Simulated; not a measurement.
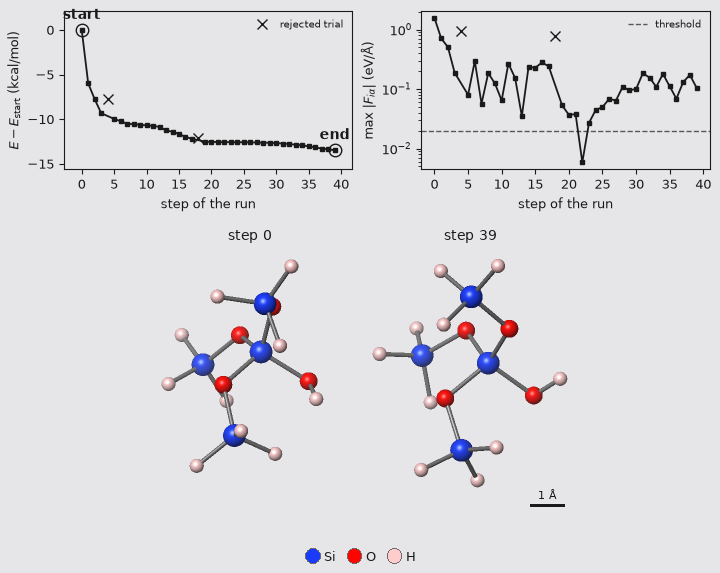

First and last geometry of a relaxation of Si4H10O4, with the history of the run. Style: ball-and-stick. Shown from a free direction.

The run prepares the start of a later molecular dynamics calculation, from a guessed geometry.

All numbers below come from RKS PBE-D4/STO-3G.

Input
```yaml
crystal:
  periodic: [false, false, false]
  atoms:
    - { symbol: Si, position_ang: [0.0, 0.0, 0.0] }
    - { symbol: O, position_ang: [0.0, 0.0, 1.68] }
    - { symbol: H, position_ang: [-0.9095, -0.2814, 2.0171] }
    - { symbol: O, position_ang: [1.5842, 0.0, -0.5594] }
    - { symbol: Si, position_ang: [2.4906, -1.3762, -0.8866] }
    - { symbol: H, position_ang: [1.6598, -2.3521, -1.5857] }
    - { symbol: H, position_ang: [3.6318, -1.0202, -1.7249] }
    - { symbol: H, position_ang: [2.9691, -1.9538, 0.366] }
    - { symbol: O, position_ang: [-0.7913, 1.3709, -0.5594] }
    - { symbol: Si, position_ang: [-2.4002, 1.4263, -1.0396] }
    - { symbol: H, position_ang: [-3.2124, 0.6421, -0.1138] }
    - { symbol: H, position_ang: [-2.862, 2.8114, -1.0378] }
    - { symbol: H, position_ang: [-2.5267, 0.8736, -2.385] }
    - { symbol: O, position_ang: [-0.7913, -1.3709, -0.5594] }
    - { symbol: Si, position_ang: [-1.673, -2.4329, 0.3983] }
    - { symbol: H, position_ang: [-1.2634, -2.287, 1.792] }
    - { symbol: H, position_ang: [-3.0964, -2.1323, 0.2761] }
    - { symbol: H, position_ang: [-1.4264, -3.8036, -0.0398] }
basis:
  gaussian: { orbitals: STO-3G }
hamiltonian:
  xc: pbe
  dispersion: d4
relax:
  f_tol: 0.02
  max_steps: 40
```

Launched with:
```bash
dft run input.yaml --threads 1 --pin off --max-ram 2048MiB --backend cpu --events-out ev --progress --plain --runs-dir out
```

Read the history and describe the run.

Answer. The relaxation stopped without meeting its thresholds, so the last structure isn't shown to be converged. It used up its limit of 40 steps. The largest move after the best rigid fit is that of H11, 1.79 Å. By element the largest moves are H 1.79 Å, O 0.96 Å, Si 0.60 Å. Some distances before and after: O4–Si5 1.680 → 1.726 Å, O14–Si15 1.680 → 1.722 Å, Si1–O14 1.679 → 1.706 Å, O2–H3 1.010 → 1.035 Å. Bond angles that change, for instance: Si1–O4–Si5 125.0° → 113.9°, Si1–O14–Si15 125.0° → 115.2°, O9–Si1–O14 109.5° → 117.9°. Among other motions, groups turn about Si1–O2 by about 90°, Si1–O9 by about 75°, O14–Si15 by about 55°. After 37 accepted moves (39 points after the start) the energy has fallen by 13.5 kcal/mol. The largest force component goes from 1.6 to 0.11 eV/Å. The line search rejected the trial steps at points 4, 18 of the run, counted from 0. The forces were under the threshold at step 22 (counted from 0), but the run went on from there.

Limits of the set-up: STO-3G is a minimal basis, so the numbers are rough.

Run time: the PBE-D4/STO-3G relaxation behind this (18 atoms in its input) lasted 3.5 min of wall time on one thread of Arm Neoverse V2, with a peak memory of 0.14 GiB. The host was shared, and the program was a development build.
